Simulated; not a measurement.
**H4O2Sn···H2O: density, localisation and related maps**

```xyz
10

Sn   -1.0594   -0.5815   -0.5761
O     1.4913   -0.6969   -0.0976
H    -0.4682   -0.7464   -2.1853
H    -0.9205   -1.9637    0.4682
H    -2.7491   -0.1392   -0.6050
H     1.4909    0.2700    0.1673
O    -0.7047    1.2907    0.2921
O     0.6926    1.7117    0.4295
H     1.5552   -1.1757    0.7509
H     0.6720    2.0309    1.3560
```

Core potentials replace the inner electrons of Sn.

Level of theory: RKS PBE-D4/def2-SVP.

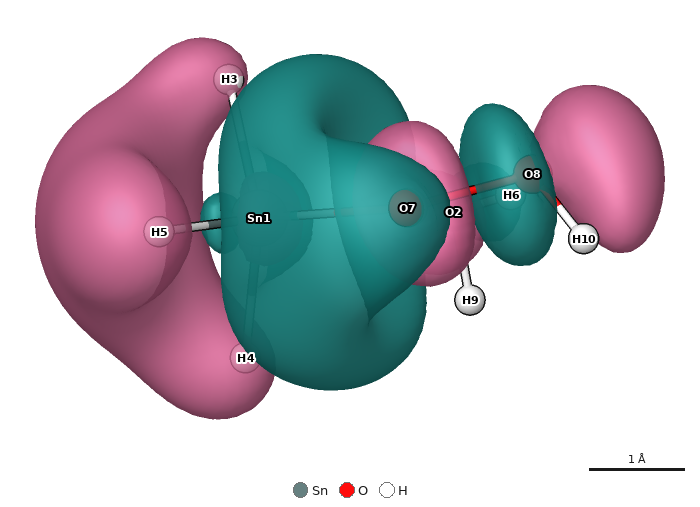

Figure 1. The LUMO at ±0.08 Å⁻³ᐟ² (teal and pink are the two phases), seen from one side.

Where does this orbital lie, and at what energy?

By Hirshfeld shares it lies mainly on Sn1 (about 40 %), O7 (about 25 %) and O8 (about 15 %). Its energy is −1.46 eV.

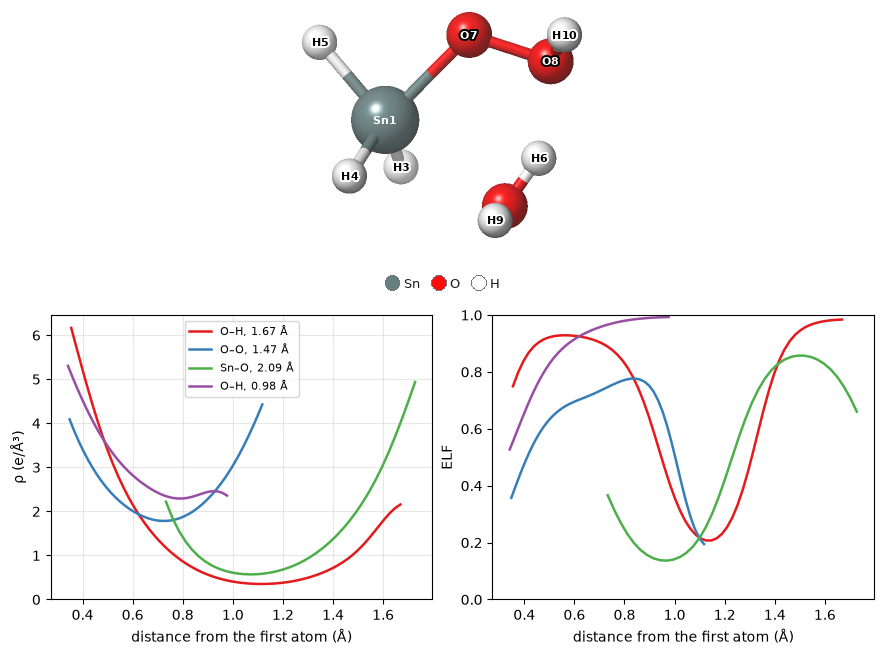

Figure 2. Electron density and electron localisation function along straight lines between neighbouring atoms. The curves leave out the atomic cores. The structure is drawn too.

What can be read from the curves?

O8···H6 (1.67 Å): the density falls to about 0.35 e/Å³ on the way; the ELF dips to about 0.20 between them; by its geometry a hydrogen bond between the two molecules, with no shared pair.
O–O (1.47 Å): ρ is about 1.8 e/Å³ halfway; the ELF peaks at about 0.80 between the atoms; localised, covalent bonding.
Sn–O (2.09 Å): the density is about 0.57 e/Å³ at the midpoint; the ELF peaks at about 0.85 in the valence shell of O, 0.6 Å from its nucleus, and drops to about 0.15 between the two atoms.
O–H (0.98 Å): ρ is about 3.6 e/Å³ halfway; the ELF climbs to about 1 towards the hydrogen, as it does in any bond to H; a covalent bond by its length.

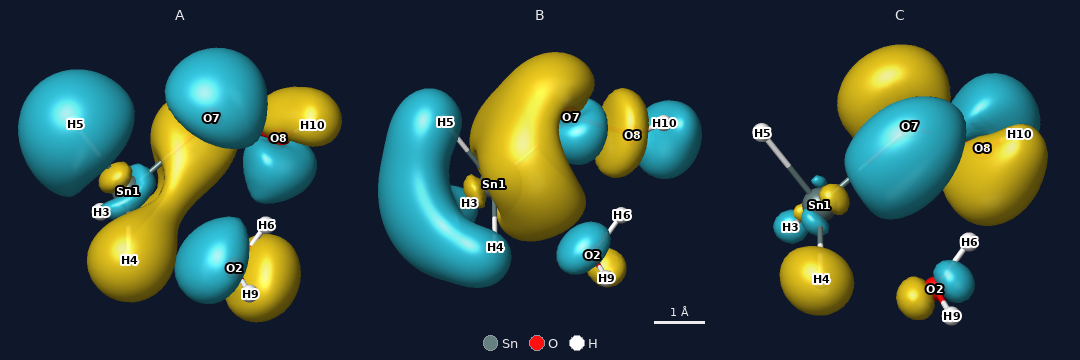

Figure 3. Three frontier orbitals at ±0.08 Å⁻³ᐟ² (yellow and cyan are the two phases), in no order.

Which picture is the HOMO−1, the HOMO and the LUMO?

A is the HOMO−1 (−6.51 eV). It lies mainly on O7 (about 40 %), O2 (about 20 %), Sn1 (about 15 %), H5 (about 10 %) and O8 (about 10 %). C is the HOMO (−5.45 eV). By Hirshfeld shares it lies mainly on O7 (about 55 %), O8 (about 30 %) and Sn1 (about 5 %); π-antibonding (π*) across O7–O8. B is the LUMO (−1.46 eV). Its weight (Hirshfeld) is mainly on Sn1 (about 40 %), O7 (about 25 %) and O8 (about 15 %).

What is the HOMO–LUMO gap?

3.99 eV between the orbital energies.

The PBE-D4/def2-SVP relaxation behind this (10 atoms in its input) took 53 s (wall time) on 2 threads of Arm Neoverse V1, with a peak memory of 0.14 GiB. Command: `dft run input.yaml --threads 2 --pin off --max-ram 3072MiB --backend cpu --events-out ev --progress --plain --runs-dir out`. The host was shared, and the program was a development build.
